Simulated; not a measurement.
# Stretching the linear Si chain

Wanted: energy, moment and open channels of the linear Si chain from 12 % compression to 30 % stretch.

Program: an electronic-structure code. Level of theory: DFT RPBE, plane waves, PAW; relaxation of a chain's period, in the first sound run; inputs show where later runs differ. Results are calculated unless marked as measured.

## Step 1: Set-up

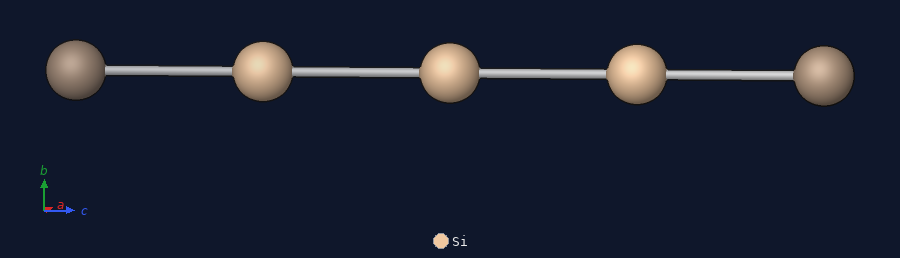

Start, viewed from the side, with the c axis across the page; silicon light orange. 1×1×2 cells are drawn. Some periodic images of atoms are drawn too.

The cell holds 1 atom: 1 Si. Cell: a = 7.500 Å, b = 7.500 Å, c = 2.065 Å, α = 90.0°, β = 90.0°, γ = 90.0°. Vacuum lies along a and b. The structure's axis is c.

## Step 2: Relaxing the period

Band widths follow the bond lengths, so the chain is relaxed first. The atoms and the third cell vector are free; the box across stays fixed as vacuum. Moments are seeded so that a magnetic state can form if it lies lower. A Fermi-Dirac smearing is set since the result may be a metal. The pressure printed is a third of the stress's trace over the whole box, vacuum included; only the stress along the axis is relaxed.

File input.yaml:

```yaml
crystal:
  lattice:
    - [7.5, 0.0, 0.0]
    - [0.0, 7.5, 0.0]
    - [0.0, 0.0, 2.0646]
  atoms:
    - { symbol: Si, position: [0.5, 0.5, 0.0], spin: 0.3 }
magnetization:
  spin_polarized: true
kpoints:
  mp_grid: { grid: [1, 1, 39] }
scf:
  occupations: { method: fermi_dirac, width: 0.05 }
hamiltonian:
  xc: rpbe
relax:
  cell: { fix: [a, b, alpha, beta, gamma] }
  max_steps: 60
```

On the command line:

```
dft run input.yaml --threads 4 --pin off --max-ram 8192MiB --backend cpu --events-out ev --progress --plain --runs-dir out
```

Numbers of over 12 decimals in the logs are rounded to 6 here.

Log:

```text
Engine: dft, aarch64-unknown-linux-gnu
Pseudopotentials: kind: paw
Pseudopotential: Si, paw, valence charge 4, recommended cutoff 420 eV (normal), Si.paw
Functional definition: RPBE
  parameter kappa = 0.804
  parameter beta = 0.066725
  exchange = rpbe_x(kappa = kappa, mu = beta*pi^2/3)
  correlation = pbe_c(beta = beta)
Crystal: 1 atoms, lattice volume = 116.134 Å³
Basis set: ecut = 420 eV, 2279 PW (Γ), exchange–correlation on 108×108×30 points (8 copies of the dense FFT grid, shifted against one another)
Bands: 7, of which v1, the nominal top of the filled ones, is band 2 counted from 1 (1 counted from 0)
Symmetry: 16 space group operations
Space group: P4/mmm (ITA 123), of the structure as read, at distance tolerance 4.9e-5 Å
Magnetic group: BNS 123.339 (UNI 999), of the structure as read, at distance tolerance 4.9e-5 Å
k-points: 20 of 39
Non-local potential: Si, projectors of the file, l = 0: 2, l = 1: 2, l = 2: 2
PAW form: soft (Blöchl's): semilocal exchange-correlation on the pseudo side does not see the compensation charge
PAW frozen core: Si, regenerated for the run's functional, and the local potential with it (the file was generated under x = pbe(κ = 0.804, μ = 0.219515), c = pbe(β = 0.066725))
PAW one-centre angular grid: Si, 110 points (default); XC on 64 Gauss nodes
Initial density: superposition of atomic densities (neutral atoms: chi_scale 0, normalization atom)
Starting moments: Σ|m| = 0.3 μB on 1 of 1 site
Initial wavefunctions: pseudopotential atomic-orbital guess
Functional: x = rpbe, c = pbe(β = 0.066725)
SCF iter   1: F=—  HF=-637.088950 eV  |F-HF|=—  |Δ(HF+E_count)|=         —  Δρ=1.08e-2 (↑8.56e-3 ↓1.08e-2)  dr2=5.22e-1  dr2_m=4.86e-3  M=0.114 μB ∫|m|=0.114 μB  β_m=0.30  ethr=3.10e-3  ⟨swp⟩=6.4  Hψ=3093  notcnv=0
preconditioner: auto → LDOS  [metal: Δε(μ)=0.043 eV  Ē_g=8.889 eV  σ=0.050 eV  W_gap=0.21  n_scr=8 (ndim 8)  ℏωp=5.9 eV  f_vac=0.507  D(μ)=1.17/eV (n_scr^D=8)]
spin=Collinear: LDOS preconditioning applied to the charge; magnetization (m = ρ↑ − ρ↓) channel mixes plain (no charge-response kernel on spin).
SCF iter   2: F=—  HF=-636.981695 eV  |F-HF|=—  |Δ(HF+E_count)|=   1.07e-1  Δρ=7.26e-3 (↑5.50e-3 ↓7.26e-3)  dr2=2.36e-1  dr2_m=3.42e-3  M=0.085 μB ∫|m|=0.085 μB  β_m=0.30  ethr=3.10e-3  ⟨swp⟩=1.9  Hψ=712  notcnv=0  defer=19
preconditioner: auto → none  [insulator: Δε(μ)=0.111 eV  Ē_g=8.929 eV  σ=0.050 eV  W_gap=0.50  n_scr=8 (ndim 8)  ℏωp=6.0 eV  f_vac=0.525  D(μ)=0.92/eV (n_scr^D=8)  ε∞_Penn≈1.5]
SCF iter   3: F=—  HF=-636.895376 eV  |F-HF|=—  |Δ(HF+E_count)|=   8.63e-2  Δρ=2.12e-3 (↑2.12e-3 ↓1.79e-3)  dr2=6.23e-3  dr2_m=2.16e-3  M=0.065 μB ∫|m|=0.066 μB  β_m=0.30  ethr=3.10e-3  ⟨swp⟩=2.5  Hψ=525  notcnv=0  defer=19
SCF iter   4: F=—  HF=-636.901176 eV  |F-HF|=—  |Δ(HF+E_count)|=   5.80e-3  Δρ=1.41e-3 (↑1.03e-3 ↓1.41e-3)  dr2=2.07e-3  dr2_m=1.28e-3  M=0.055 μB ∫|m|=0.056 μB  β_m=0.30  ethr=1.56e-4  ⟨swp⟩=2.8  Hψ=512  notcnv=0  defer=20
SCF iter   5: F=—  HF=-636.903469 eV  |F-HF|=—  |Δ(HF+E_count)|=   2.29e-3  Δρ=8.62e-4 (↑8.62e-4 ↓8.32e-4)  dr2=1.48e-5  dr2_m=7.60e-4  M=0.048 μB ∫|m|=0.049 μB  β_m=0.30  ethr=5.19e-5  ⟨swp⟩=2.6  Hψ=506  notcnv=0  defer=20
SCF iter   6: F=—  HF=-636.904205 eV  |F-HF|=—  |Δ(HF+E_count)|=   7.36e-4  Δρ=6.64e-4 (↑6.64e-4 ↓6.50e-4)  dr2=4.27e-6  dr2_m=4.58e-4  M=0.042 μB ∫|m|=0.044 μB  β_m=0.30  ethr=3.70e-7  ⟨swp⟩=2.5  Hψ=450  notcnv=0  defer=20
SCF iter   7: F=—  HF=-636.904659 eV  |F-HF|=—  |Δ(HF+E_count)|=   4.54e-4  Δρ=5.16e-4 (↑5.13e-4 ↓5.16e-4)  dr2=2.04e-7  dr2_m=2.82e-4  M=0.038 μB ∫|m|=0.040 μB  β_m=0.30  ethr=1.07e-7  ⟨swp⟩=2.1  Hψ=399  notcnv=0  defer=20
Mixer restart at iter 7: flushing history
spin-set hold released at iteration 7 (site moments contracting): the magnetisation degrees of freedom join the quasi-Newton model from the next iteration; the mixer history was flushed
SCF iter   8: F=—  HF=-636.904934 eV  |F-HF|=—  |Δ(HF+E_count)|=   2.76e-4  Δρ=4.09e-4 (↑4.09e-4 ↓4.09e-4)  dr2=5.47e-8  dr2_m=1.78e-4  M=0.034 μB ∫|m|=0.036 μB  β_m=0.57  ethr=5.09e-9  ⟨swp⟩=2.8  Hψ=398  notcnv=0  defer=20
SCF iter   9: F=—  HF=-636.905457 eV  |F-HF|=—  |Δ(HF+E_count)|=   5.22e-4  Δρ=1.29e-4 (↑1.28e-4 ↓1.29e-4)  dr2=9.39e-9  dr2_m=1.76e-5  M=0.018 μB ∫|m|=0.020 μB  β_m=0.82  ethr=1.37e-9  ⟨swp⟩=4.1  Hψ=516  notcnv=0  defer=20
SCF iter  10: F=—  HF=-636.905615 eV  |F-HF|=—  |Δ(HF+E_count)|=   1.58e-4  Δρ=4.60e-5 (↑4.60e-5 ↓4.54e-5)  dr2=9.94e-8  dr2_m=2.21e-6  M=0.007 μB ∫|m|=0.008 μB  β_m=0.91  ethr=2.35e-10  ⟨swp⟩=4.8  Hψ=582  notcnv=0  defer=20
SCF iter  11: F=—  HF=-636.905635 eV  |F-HF|=—  |Δ(HF+E_count)|=   1.96e-5  Δρ=3.58e-6 (↑3.58e-6 ↓2.74e-6)  dr2=8.58e-8  dr2_m=3.60e-9  M=0.000 μB ∫|m|=0.000 μB  β_m=0.78  ethr=2.35e-10  ⟨swp⟩=6.4  Hψ=852  notcnv=0
SCF iter  12: F=—  HF=-636.905635 eV  |F-HF|=—  |Δ(HF+E_count)|=   8.71e-9  Δρ=9.28e-7 (↑7.12e-7 ↓9.28e-7)  dr2=2.48e-10  dr2_m=6.76e-10  M=0.000 μB ∫|m|=0.000 μB  β_m=0.88  ethr=2.35e-10  ⟨swp⟩=4.2  Hψ=658  notcnv=0
SCF iter  13: F=—  HF=-636.905635 eV  |F-HF|=—  |Δ(HF+E_count)|=   5.45e-9  Δρ=1.86e-7 (↑1.86e-7 ↓1.37e-7)  dr2=5.17e-12  dr2_m=2.72e-11  M=0.000 μB ∫|m|=0.000 μB  β_m=0.94  ethr=6.20e-12  ⟨swp⟩=3.2  Hψ=575  notcnv=0
SCF iter  14: F=-636.905635 eV  HF=-636.905635 eV  |F-HF|=2.05e-12  |Δ(HF+E_count)|=  1.89e-10  Δρ=2.18e-8 (↑2.06e-8 ↓2.18e-8)  dr2=3.49e-14  dr2_m=4.68e-13  M=0.000 μB ∫|m|=0.000 μB  ethr=1.00e-12  ⟨swp⟩=2.5  Hψ=501  notcnv=0
WARN: the starting moments were not kept: the SCF closed with an absolute magnetisation of 1.3e-6 μB, where they sum to 0.3 μB in size (1 site). That is at most 0.1 of that sum. Measured as dr2_m measures the in/out step, that magnetisation stands 3.0e-13 eV from none, at or under the dr2_threshold of 1.0e-7 eV: it is no larger than a step whose dr2_m would equal this threshold. The system may hold no moment; this SC [...]
SCF 1 converged in 14 iterations: F = -636.905635 eV  dr2 = 3.49e-14
  greatest PAW one-centre occupation: 0.640 electrons in one spin orbital (limit 2), on the Si atom at site 0 (counted from 0), in its partial waves of l = 0
relax step   1: F+E_penalty+E_count = -636.90563462 eV  Δ(F+E_penalty+E_count) = +0.000e0 eV  max|allowed force component| = 0.000e0 eV/Å  Δτ_max = 0.0000 Å  P = +1.216 GPa  Ω = 116.134 Å³  fix = [a, b, alpha, beta, gamma]  reactions: a +0.163, b +0.163 GPa  (14 SCF iters, dr2 threshold 1.00e-7 eV, accepted)
Crystal: 1 atoms, lattice volume = 118.810 Å³
Basis set: ecut = 420 eV, 2335 PW (Γ), exchange–correlation on 108×108×30 points (8 copies of the dense FFT grid, shifted against one another)
[...]
SCF 3 converged in 8 iterations: F = -637.005380 eV  dr2 = 2.95e-11
  greatest PAW one-centre occupation: 0.683 electrons in one spin orbital (limit 2), on the Si atom at site 0 (counted from 0), in its partial waves of l = 0
relax step   3: F+E_penalty+E_count = -637.00537999 eV  Δ(F+E_penalty+E_count) = -5.281e-2 eV  max|allowed force component| = 0.000e0 eV/Å  Δτ_max = 0.0000 Å  P = +0.222 GPa  Ω = 124.471 Å³  energy of the carried Pulay correction = -1.184e-4 eV  fix = [a, b, alpha, beta, gamma]  reactions: a +0.159, b +0.159 GPa  (8 SCF iters, dr2 threshold 1.00e-7 eV, accepted)
[...]
relax step   4: F+E_penalty+E_count = -637.00714404 eV  Δ(F+E_penalty+E_count) = -1.764e-3 eV  max|allowed force component| = 0.000e0 eV/Å  Δτ_max = 0.0000 Å  P = +0.167 GPa  Ω = 125.519 Å³  energy of the carried Pulay correction = -1.324e-4 eV  fix = [a, b, alpha, beta, gamma]  reactions: a +0.158, b +0.158 GPa  (8 SCF iters, dr2 threshold 1.00e-7 eV, accepted)
[...]
relax step   5: F+E_penalty+E_count = -637.00675094 eV  Δ(F+E_penalty+E_count) = +3.931e-4 eV  max|allowed force component| = 0.000e0 eV/Å  Δτ_max = 0.0000 Å  P = -0.017 GPa  Ω = 126.711 Å³  energy of the carried Pulay correction = -1.480e-4 eV  fix = [a, b, alpha, beta, gamma]  (8 SCF iters, dr2 threshold 8.66e-8 eV, rejected (line search))
[...]
relax step   6: F+E_penalty+E_count = -637.00745789 eV  Δ(F+E_penalty+E_count) = -3.138e-4 eV  max|allowed force component| = 0.000e0 eV/Å  Δτ_max = 0.0000 Å  P = +0.124 GPa  Ω = 125.921 Å³  energy of the carried Pulay correction = -1.377e-4 eV  fix = [a, b, alpha, beta, gamma]  reactions: a +0.158, b +0.158 GPa  (7 SCF iters, accepted)
[...]
relax step   7: F+E_penalty+E_count = -637.00747928 eV  Δ(F+E_penalty+E_count) = -2.139e-5 eV  max|allowed force component| = 0.000e0 eV/Å  Δτ_max = 0.0000 Å  P = +0.103 GPa  Ω = 126.064 Å³  energy of the carried Pulay correction = -1.396e-4 eV  fix = [a, b, alpha, beta, gamma]  reactions: a +0.158, b +0.158 GPa  (6 SCF iters, dr2 threshold 8.05e-9 eV, accepted)
Initial wavefunctions: pseudopotential atomic-orbital guess (no wavefunctions were taken with the density)
iter 1 solved again at ethr=1.74e-6 eV; its pass at ethr=3.10e-3 eV (dr2=6.98e-5 eV) is discarded
SCF iter   1: F=—  HF=-637.008055 eV  |F-HF|=—  |Δ(HF+E_count)|=         —  Δρ=2.60e-5 (↑2.60e-5 ↓2.60e-5)  dr2=2.99e-7  dr2_m=1.80e-12  M=-0.000 μB ∫|m|=0.000 μB  β_m=0.30  ethr=1.74e-6  ⟨swp⟩=2.7  Hψ=3778  notcnv=0
eigensolver tolerance schedule: the retry pair's looser diagonalisation over-reported the residual by 232.29 of it (diagonalisation noise at 0.15 of the residual, at the tolerance the schedule requests for it); recorded, not acted on — ethr = c·dr2/N_el stays at c = 1.0e-1
preconditioner: auto → none  [insulator: Δε(μ)=0.305 eV  Ē_g=9.357 eV  σ=0.050 eV  W_gap=0.76  n_scr=8 (ndim 8)  ℏωp=6.6 eV  f_vac=0.558  D(μ)=0.86/eV (n_scr^D=4)  ε∞_Penn≈1.5]
SCF iter   2: F=—  HF=-637.008056 eV  |F-HF|=—  |Δ(HF+E_count)|=   4.89e-7  Δρ=1.84e-5 (↑1.84e-5 ↓1.84e-5)  dr2=1.50e-7  dr2_m=1.36e-12  M=-0.000 μB ∫|m|=0.000 μB  β_m=0.65  ethr=7.48e-9  ⟨swp⟩=2.2  Hψ=356  notcnv=0
SCF iter   3: F=—  HF=-637.008057 eV  |F-HF|=—  |Δ(HF+E_count)|=   1.46e-6  Δρ=9.28e-7 (↑9.28e-7 ↓9.19e-7)  dr2=4.54e-9  dr2_m=2.11e-13  M=-0.000 μB ∫|m|=0.000 μB  β_m=0.51  ethr=3.74e-9  ⟨swp⟩=2.0  Hψ=366  notcnv=0
SCF iter   4: F=—  HF=-637.008057 eV  |F-HF|=—  |Δ(HF+E_count)|=  4.41e-11  Δρ=5.69e-7 (↑5.69e-7 ↓5.60e-7)  dr2=1.54e-9  dr2_m=1.78e-13  M=-0.000 μB ∫|m|=0.000 μB  β_m=0.76  ethr=1.13e-10  ⟨swp⟩=1.0  Hψ=280  notcnv=0
SCF iter   5: F=—  HF=-637.008057 eV  |F-HF|=—  |Δ(HF+E_count)|=  8.52e-10  Δρ=4.34e-8 (↑4.25e-8 ↓4.34e-8)  dr2=7.85e-12  dr2_m=5.28e-14  M=-0.000 μB ∫|m|=0.000 μB  β_m=0.88  ethr=3.84e-11  ⟨swp⟩=2.0  Hψ=358  notcnv=0
SCF iter   6: F=—  HF=-637.008058 eV  |F-HF|=—  |Δ(HF+E_count)|=   1.21e-6  Δρ=2.81e-8 (↑2.59e-8 ↓2.81e-8)  dr2=1.08e-11  dr2_m=1.47e-14  M=-0.000 μB ∫|m|=0.000 μB  β_m=0.88  ethr=1.00e-12  ⟨swp⟩=3.1  Hψ=456  notcnv=0
SCF iter   7: F=-637.008058 eV  HF=-637.008058 eV  |F-HF|=7.84e-11  |Δ(HF+E_count)|=  7.90e-11  Δρ=1.97e-8 (↑1.64e-8 ↓1.97e-8)  dr2=3.19e-12  dr2_m=9.51e-15  M=-0.000 μB ∫|m|=0.000 μB  ethr=1.00e-12  ⟨swp⟩=4.0  Hψ=950  notcnv=0
the starting moments were not kept: the SCF closed with an absolute magnetisation of 2.8e-7 μB, where they sum to 0.3 μB in size (1 site). That is at most 0.1 of that sum. Measured as dr2_m measures the in/out step, that magnetisation stands 9.9e-15 eV from none, at or under the dr2_threshold of 1.0e-11 eV: it is no larger than a step whose dr2_m would equal this threshold.
SCF 8 converged in 7 iterations: F = -637.008058 eV  dr2 = 3.19e-12
relax step   8: F+E_penalty+E_count = -637.00805836 eV  Δ(F+E_penalty+E_count) = -5.791e-4 eV  max|allowed force component| = 0.000e0 eV/Å  Δτ_max = 0.0000 Å  P = +0.110 GPa  Ω = 126.064 Å³  fix = [a, b, alpha, beta, gamma]  reactions: a +0.160, b +0.160 GPa  stress off target by 1.11e-2 GPa on what of the cell is left free  SCF on the basis re-selected at this cell (its energy is not comparable with the rows above)  (7 SCF iters)
basis re-selected at this cell: Δ(F+E_penalty+E_count) = -5.791e-4 eV, ΔP = +0.007 GPa vs the last step (what re-selecting the basis moved, of the pressure what is left beyond the Pulay correction that the steps carried, after the strain that the cell walked since its last selection, with what the two solves' SCF thresholds leave and, on support functions, any second-order correction that the steps lacked; it is no measure of the basis error at this ecutwfc). This SCF's stress stands 1.11e-2 GPa from its target on what of the cell is left free (relax.cell.stress_tol is 5.00e-2 GPa) and its largest allowed force component is 0.00e0 eV/Å (relax.f_tol is 1.00e-2 eV/Å): [rest of the remark cut]
SCF converged after 7 iterations
Magnetization: -0.0000 μB (2.0000 up, 2.0000 down)
Absolute magnetization: 0.0000 μB (∫|ρ↑−ρ↓|, with the PAW one-centre terms)
Spin contamination: 0.0000 ħ² per cell (⟨S²⟩ above its minimum at these occupations)
Per-site moments (μB) at R_I (Å): [(-7.547811655768863e-8, 0.924467)]
Free energy (F): -637.008058 eV
Harris-Foulkes:  -637.008058 eV  (|F-HF|=7.84e-11)
Internal energy: -637.000916 eV  (E = F + TS)
E sigma→0 (E₀):  -637.004487 eV
Entropy (-TS):   -0.007142 eV (-7.142 meV/atom)
Fermi energy:    -3.280561 eV
--- Per-component energies (eV) ---
  E_band       = -28.627860
  E_kinetic    = 36.773039
  E_local      = -171.485012  (includes V_loc(G=0)·N_el)
  E_nonlocal   = 25.848123
  E_hartree    = 62.726305
  E_xc         = -53.178094
  E_vxc        = -43.531612  (∫ρ·V_xc dr)
  E_paw        = -515.194575  (= ΣΔE_a)
  E_vpaw       = -1.685039  (= ΣTr[D̂ρ^β])
  E_aug_tail   = 0.000008  (compensation charges beyond the density's cutoff)
  E_ewald      = -22.466727
  E_core_change = -0.023983  (= ΣΔE_core)
  E_smearing   = -0.007142  (= −TS)
  E_closure    = -0.000000  (closes the sum)
  Σ components = -637.008058   (vs F -637.008058, Δ=0.00e0)
--- Forces (eV/Å), atoms counted from 1 ---
  atom   1  Si     0.00000000     0.00000000     0.00000000
  max |Σ_I F_I| component: 1.58e-30 eV/Å
--- Stress (GPa, compression-positive) ---
        0.159633       0.000000       0.000000
        0.000000       0.159633       0.000000
        0.000000       0.000000       0.011103
  P = ⅓ Tr σ = 0.1101 GPa (1.101 kbar)
--- Relaxed structure (7 steps of the walk, 6 accepted, 1 SCFs on fresh bases) ---
  F+E_penalty+E_count = -637.00805836 eV   max|allowed force component| = 0.000e0 eV/Å   (the final SCF, on the basis selected at the relaxed cell)
  cell:  # Å, volume = 126.0636 Å³
    - [7.5, 0.0, 0.0]
    - [0.0, 7.5, 0.0]
    - [0.0, 0.0, 2.241131]
  atoms:
    - { symbol: Si, position: [0.5, 0.5, 0.0] }
```

Wall time 5.5 s (4 threads of Arm Neoverse V2, shared host); peak memory 0.35 GiB.

Step by step:

```tsv
step	energy less that of the first step (eV)	largest force component (eV/Å)	pressure (GPa)	volume (Å³)
1	0.0000	0.0000	1.22	116.13
2	-0.0469	0.0000	0.92	118.81
3	-0.0997	0.0000	0.22	124.47
4	-0.1015	0.0000	0.17	125.52
5	-0.1011	0.0000	-0.02	126.71
6	-0.1018	0.0000	0.12	125.92
7	-0.1018	0.0000	0.10	126.06
8*	-0.1024	0.0000	0.11	126.06
```

Relaxation steps marked * repeat the geometry before them on a plane-wave basis chosen anew for their cell, so energy and pressure can jump there. Relaxation step 5 was tried and not accepted.

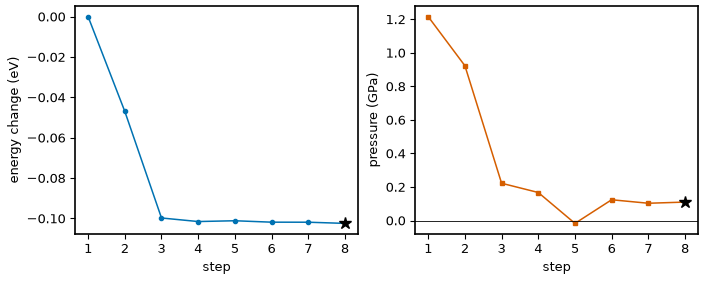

Energy and pressure along the relaxation. Stars mark steps on a basis chosen anew.

```tsv
cell as run	before	after	change
c (Å)	2.065	2.241	+8.6 %
```

The relaxed structure:

```xyz
1
Lattice="7.5000 0.0000 0.0000 0.0000 7.5000 0.0000 0.0000 0.0000 2.2411" Properties=species:S:1:pos:R:3
Si    3.7500    3.7500    0.0000
```

This step gave:

* energy at zero smearing: -637.0045 eV
* cell length along the wire: 2.241 Å

The cell's length comes to 2.241 Å with no moment.

## Step 3: At a set period, period over the relaxed period 0.88, k-mesh 1×1×41

This step: DFT RPBE, plane waves, PAW; channels and complex bands of a perfect chain.

The period is set to 0.88 times the relaxed one: shorter bonds widen the bands.

The cell differs from the one that the last finished run ended in (c 2.241 → 1.972 Å).

input.yaml, the sections that differ from step 2:

```yaml
crystal:
  lattice:
    - [7.5, 0.0, 0.0]
    - [0.0, 7.5, 0.0]
    - [0.0, 0.0, 1.972195558]
  atoms:
    - { symbol: Si, position: [0.5, 0.5, 0.0], spin: 0.3 }
kpoints:
  mp_grid: { grid: [1, 1, 41] }
output:
  transmission:
    e_range: [-2, 2]
    de: 0.035
    kmesh: [1, 1]
    reduced_basis: true
    leads: [[0, 0]]
  stress: true
# magnetization, scf, hamiltonian: as in step 2
# relax: removed
```

Log:

```text
[...]
Crystal: 1 atoms, lattice volume = 110.936 Å³
Basis set: ecut = 420 eV, 2159 PW (Γ)
Bands: 7, of which v1, the nominal top of the filled ones, is band 2 counted from 1 (1 counted from 0)
Symmetry: 16 space group operations
[...]
k-points: 21 of 41
[...]
Starting moments: Σ|m| = 0.3 μB on 1 of 1 site
[...]
SCF iter   1: F=—  HF=-636.992659 eV  |F-HF|=—  |Δ(HF+E_count)|=         —  Δρ=1.31e-2 (↑1.09e-2 ↓1.31e-2)  dr2=7.40e-1  dr2_m=8.53e-3  M=0.058 μB ∫|m|=0.059 μB  β_m=0.30  ethr=3.10e-3  ⟨swp⟩=6.4  Hψ=3230  notcnv=0
[...]
SCF iter  13: F=-636.720413 eV  HF=-636.720413 eV  |F-HF|=4.55e-13  |Δ(HF+E_count)|=  2.73e-11  Δρ=1.77e-8 (↑1.77e-8 ↓1.77e-8)  dr2=1.07e-13  dr2_m=3.00e-13  M=0.000 μB ∫|m|=0.000 μB  ethr=1.00e-12  ⟨swp⟩=2.0  Hψ=501  notcnv=0
SCF 1 converged in 13 iterations: F = -636.720413 eV  dr2 = 1.07e-13
[...]
transmission: 6 of 36 steps passed
transmission: 9 of 36 steps passed
[...]
transmission: 36 of 36 steps passed
SCF converged after 13 iterations
Magnetization: 0.0000 μB (2.0000 up, 2.0000 down)
Absolute magnetization: 0.0000 μB (∫|ρ↑−ρ↓|, with the PAW one-centre terms)
[...]
Per-site moments (μB) at R_I (Å): [(1.7595893685957248e-7, 0.813531)]
Free energy (F): -636.720413 eV
[...]
Internal energy: -636.714871 eV  (E = F + TS)
E sigma→0 (E₀):  -636.717642 eV
Entropy (-TS):   -0.005542 eV (-5.542 meV/atom)
Fermi energy:    -2.938185 eV
[...]
--- Stress (GPa, compression-positive) ---
        0.160352       0.000000       0.000000
        0.000000       0.160352       0.000000
        0.000000       0.000000       9.468473
  P = ⅓ Tr σ = 3.2631 GPa (32.631 kbar)
--- Band table (eV; the first three rows and the last of 42) ---
[...]
--- Transmission ---
  basis      : 497 plane waves across, 3 finite elements along
  points     : 1, standing for a mesh of 1 x 1
  filling    : by the input's occupations and mesh, since the crystals that have channels conduct as metals do. If one of these is a semiconductor, that mesh has misplaced its level
  energies   : 115 from -2.000000 to 1.990000 eV about the Fermi level, 0.035000 eV apart; the leads are filled to 0.000000 eV, and channels, transmission and decay are at -0.005000 eV
  crystal 0  : Si1, at the sites [0, 0], period 1.9722 Å: whole cells are its period
    offset         : up to 0.0000 Å between an atom of the period and one for which it stands
    filled         : 50.8 meV under the level at which it is neutral
    channels       : 2.000000e0 up, 2.000000e0 down
    conductance    : 2.7549e14 S/m² at 300 K; may be off by some 0.0 % by where its bands' edges are placed, 0.0 % from the distance to neutral
```

Wall time 12 s (4 threads); peak memory 0.39 GiB; 40 s of CPU time.

Numbers from this step:

```yaml
energy_at_zero_smearing: -636.7176 eV
channels_at_the_energy_nearest_the_fermi_level_spin_up: 2
channels_at_the_energy_nearest_the_fermi_level_spin_down: 2
conductance_of_the_lead_as_this_run_defines_it: 2.000 G₀
band_gap: 0 eV
```

The open channels of the lead by energy, zero at the Fermi level:

```tsv
energy (eV)	spin up	spin down
-2.000	2	2
-1.790	2	2
-1.615	2	2
-1.405	2	2
-1.195	2	2
-0.985	2	2
-0.810	2	2
-0.600	2	2
-0.390	2	2
-0.215	2	2
-0.005	2	2
0.205	2	2
0.415	2	2
0.590	2	2
0.800	2	2
1.010	3	3
1.185	3	3
1.395	3	3
1.605	3	3
1.815	3	3
```

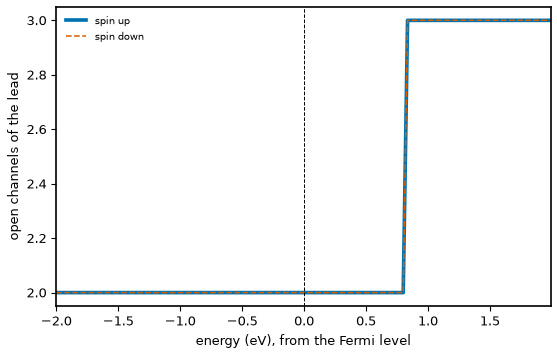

Open channels of the lead, plotted against energy.

At the computed energy nearest the Fermi level there are 2 spin-up and 2 spin-down channels, and the thermal average gives 2.00 G₀.

[end of part 1 of 2]

[Logs are printed without paths, hosts, clocks, repeated set-up lines and the standing remarks that a program may print on its own settings, such as how far it seeks lower states.]

[Hosts, paths, dates, database ids (printed as entryN), source tags and the programs' standing remarks are cut or masked in the printed files.]
